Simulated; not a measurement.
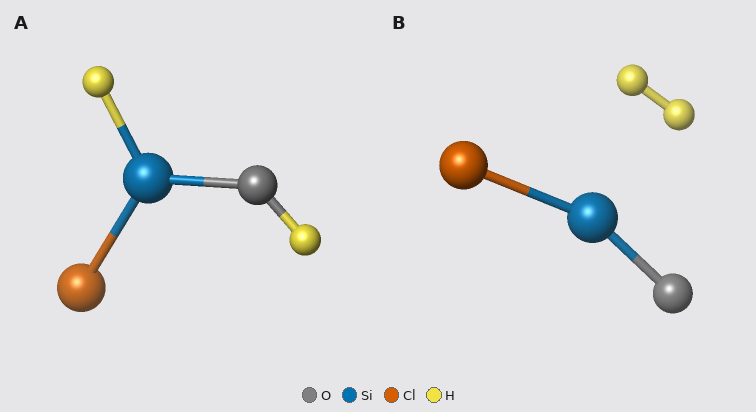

2 stationary structures of one formula. The species has charge +1 and is a spin singlet. Geometries: PBE0-D4/def2-TZVP. Electronic energies: RHF-CCSD(T) (frozen core)/def2-TZVPP, without zero-point energy. No frequency run is at hand to confirm each as a minimum.

**Rank them by energy, lowest first.**

A is lowest (Cs); B lies 317.1 kJ/mol above it (Cs).

Give E(B) − E(A) in kJ/mol at these levels too: r2SCAN-D4/def2-TZVPP; B3LYP-D4/def2-TZVPP; PBE0-D4/def2-TZVP; RHF-CCSD(T) (frozen core)/def2-TZVPP; PBE0-D4/def2-TZVPP; PBE-D4/def2-TZVPP; ωB97M-V/def2-TZVPP.

```tsv
level	E(B) − E(A) (kJ/mol)
r2SCAN-D4/def2-TZVPP	+306.3
B3LYP-D4/def2-TZVPP	+315.0
PBE0-D4/def2-TZVP	+319.5
RHF-CCSD(T) (frozen core)/def2-TZVPP	+317.1
PBE0-D4/def2-TZVPP	+322.1
PBE-D4/def2-TZVPP	+287.2
ωB97M-V/def2-TZVPP	+325.3
```

Cost: 14 timed runs behind this (inputs of 5 atoms) took 1.1 to 15 s of wall time each (median 3 s), on 2 threads of Arm Neoverse V1. The hosts were shared with other jobs. The program was a development build.
